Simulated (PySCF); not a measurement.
Single-point calculation of Si2NH6 (charge +1)

- system: Si2NH6, charge +1
- method: SCS-MP2/cc-pVDZ, RHF (PySCF 2.14.0)

The geometry is that of the parent species in another charge or spin state. The geometry comes from this level: PBE0-D4/def2-TZVP.

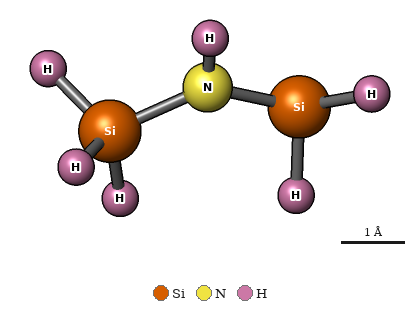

The structure (ball-and-stick view, seen at a tilt).

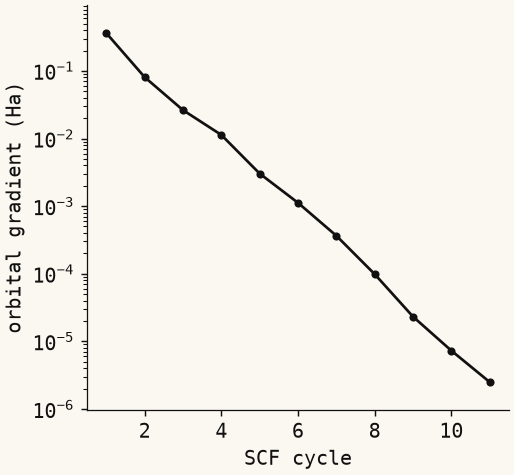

Convergence of the self-consistent field: orbital gradient against the SCF cycle. The residual falls at every step.

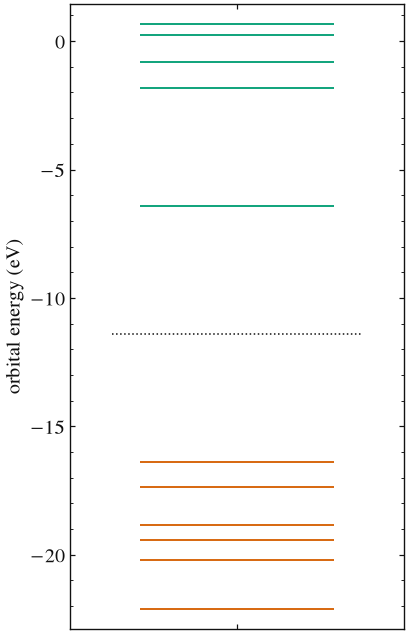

Orbital energies near the frontier (SCF reference); the dotted line parts filled from empty levels, and levels within 0.02 eV of each other stand side by side. Highest filled −16.38 eV, lowest empty −6.44 eV, 9.94 eV apart.

The input and output of the run follow.

**The input (calc.py)**
```python
from pyscf import gto, mp

mol = gto.M(
    atom='mol.xyz',
    charge=1,
    verbose=4,
    basis='cc-pvdz',
    max_memory=1860,
)

mf = mol.RHF()
mf.conv_tol = 1e-10
mf.kernel()
if not mf.converged:
    mf = mf.newton().run(mf.mo_coeff, mf.mo_occ)

pt = mp.MP2(mf, frozen=11).run()
etot = mf.e_tot + 1.2 * pt.e_corr_os + pt.e_corr_ss / 3
print(f'total energy: {etot:.8f} hartree')
```

**File mol.xyz**
```
9
H6NSi2
Si    -1.200900     0.925300    -0.948400
N      0.196900     0.625800     0.025200
Si     0.611700    -0.820500     0.880200
H     -1.616500    -0.372000    -1.554500
H     -0.842900     1.913400    -2.010900
H      0.764100     1.439300     0.222200
H      1.982600    -1.276500     0.525400
H     -0.378200    -1.853400     0.488500
H      0.571600    -0.627700     2.355400
```

Command:
```bash
OMP_NUM_THREADS=1 python calc.py
```

**Output**
```
PySCF version 2.14.0

[INPUT] num. atoms = 9
[INPUT] num. electrons = 40
[INPUT] charge = 1
[INPUT] spin (= nelec alpha-beta = 2S) = 0
[INPUT] symmetry False subgroup None
[INPUT] Mole.unit = angstrom
[INPUT] Symbol           X                Y                Z      unit          X                Y                Z       unit  Magmom
[INPUT]  1 Si    -1.200900000000   0.925300000000  -0.948400000000 AA   -2.269372102990   1.748563583060  -1.792216256538 Bohr   0.0
[INPUT]  2 N      0.196900000000   0.625800000000   0.025200000000 AA    0.372087073927   1.182590608753   0.047621098339 Bohr   0.0
[INPUT]  3 Si     0.611700000000  -0.820500000000   0.880200000000 AA    1.155945470396  -1.550520285206   1.663336934842 Bohr   0.0
[INPUT]  4 H     -1.616500000000  -0.372000000000  -1.554500000000 AA   -3.054742280359  -0.702978118338  -2.937579260636 Bohr   0.0
[INPUT]  5 H     -0.842900000000   1.913400000000  -2.010900000000 AA   -1.592850150396   3.615801966743  -3.800050263888 Bohr   0.0
[INPUT]  6 H      0.764100000000   1.439300000000   0.222200000000 AA    1.443939731780   2.719882811086   0.419897144878 Bohr   0.0
[INPUT]  7 H      1.982600000000  -1.276500000000   0.525400000000 AA    3.746571014563  -2.412235398007   0.992862105846 Bohr   0.0
[INPUT]  8 H     -0.378200000000  -1.853400000000   0.488500000000 AA   -0.714694420311  -3.502418399269   0.923131211850 Bohr   0.0
[INPUT]  9 H      0.571600000000  -0.627700000000   2.355400000000 AA    1.080167452801  -1.186181088389   4.451060913801 Bohr   0.0

nuclear repulsion = 147.533691534114
number of shells = 33
number of NR pGTOs = 150
number of NR cGTOs = 80
basis = cc-pvdz
ecp = {}

******** <class 'pyscf.scf.hf.RHF'> ********
method = RHF
initial guess = minao
damping factor = 0
level_shift factor = 0
DIIS = <class 'pyscf.scf.diis.CDIIS'>
diis_start_cycle = 1
diis_space = 8
diis_damp = 0
SCF conv_tol = 1e-10
SCF conv_tol_grad = None
SCF max_cycles = 50
direct_scf = True
direct_scf_tol = 1e-13
Set gradient conv threshold to 1e-05
Initial guess from minao.
init E= -635.687092342818
  HOMO = -0.314473722327248  LUMO = -0.0953503481984721  gap/eV = 5.96265
cycle= 1 E= -635.463412032335  delta_E= 0.224  |g|= 0.362  |ddm|= 2.17
  HOMO = -0.612125218985012  LUMO = -0.295041831303353  gap/eV = 8.62828
cycle= 2 E= -635.524617328023  delta_E= -0.0612  |g|= 0.0808  |ddm|= 0.529
  HOMO = -0.602874907029431  LUMO = -0.235041482062362  gap/eV = 10.00926
cycle= 3 E= -635.527680457415  delta_E= -0.00306  |g|= 0.0263  |ddm|= 0.107
  HOMO = -0.599868754160988  LUMO = -0.236080067755368  gap/eV = 9.89919
cycle= 4 E= -635.527976615251  delta_E= -0.000296  |g|= 0.0113  |ddm|= 0.0329
  HOMO = -0.601792243022733  LUMO = -0.236899608462281  gap/eV = 9.92923
cycle= 5 E= -635.528014785404  delta_E= -3.82e-05  |g|= 0.00303  |ddm|= 0.0096
  HOMO = -0.601894132184014  LUMO = -0.236636589520696  gap/eV = 9.93916
cycle= 6 E= -635.528021107925  delta_E= -6.32e-06  |g|= 0.00112  |ddm|= 0.0046
  HOMO = -0.601947994174822  LUMO = -0.23656978958206  gap/eV = 9.94245
cycle= 7 E= -635.528022254288  delta_E= -1.15e-06  |g|= 0.000365  |ddm|= 0.00222
  HOMO = -0.601978599762315  LUMO = -0.236502152070606  gap/eV = 9.94512
cycle= 8 E= -635.528022420534  delta_E= -1.66e-07  |g|= 9.86e-05  |ddm|= 0.00104
  HOMO = -0.601977098050382  LUMO = -0.236499712547836  gap/eV = 9.94515
cycle= 9 E= -635.528022433138  delta_E= -1.26e-08  |g|= 2.32e-05  |ddm|= 0.000322
  HOMO = -0.601979506305484  LUMO = -0.236498502391574  gap/eV = 9.94524
cycle= 10 E= -635.528022433692  delta_E= -5.54e-10  |g|= 7.29e-06  |ddm|= 5.98e-05
  HOMO = -0.601979759383657  LUMO = -0.236498959950142  gap/eV = 9.94524
cycle= 11 E= -635.528022433751  delta_E= -5.93e-11  |g|= 2.5e-06  |ddm|= 1.64e-05
  HOMO = -0.601979765907438  LUMO = -0.23649873840917  gap/eV = 9.94525
Extra cycle  E= -635.528022433757  delta_E= -5.91e-12  |g|= 1.37e-06  |ddm|= 3.75e-06
converged SCF energy = -635.528022433757

******** <class 'pyscf.mp.mp2.RMP2'> ********
nocc = 9, nmo = 69
frozen orbitals 11
E(RMP2) = -635.891565734362  E_corr = -0.363543300605012
E(SCS-RMP2) = -635.901572613691  E_corr = -0.373550179933156
E_corr(same-spin) = -0.0723482086071451
E_corr(oppo-spin) = -0.291195091997867
total energy: -635.90157261 hartree
```

**Summary**

```json
{"quantity": "outcome", "value": "converged"}
{"quantity": "total energy", "value": "−635.901573 hartree"}
{"quantity": "SCF energy", "value": "−635.528022 hartree"}
{"quantity": "correlation energy", "value": "−0.373550 hartree"}
{"quantity": "basis functions", "value": "80"}
{"quantity": "HOMO of the SCF reference", "value": "−16.38 eV"}
{"quantity": "LUMO of the SCF reference", "value": "−6.44 eV"}
{"quantity": "hardware", "value": "1 thread of Intel Xeon @ 2.70GHz, 189 GiB of memory available, shared host"}
{"quantity": "wall time", "value": "1.8 s"}
{"quantity": "peak memory", "value": "0.17 GiB"}
```

**Remarks**

Also noted for this run: dipole of an ion depends on the origin.
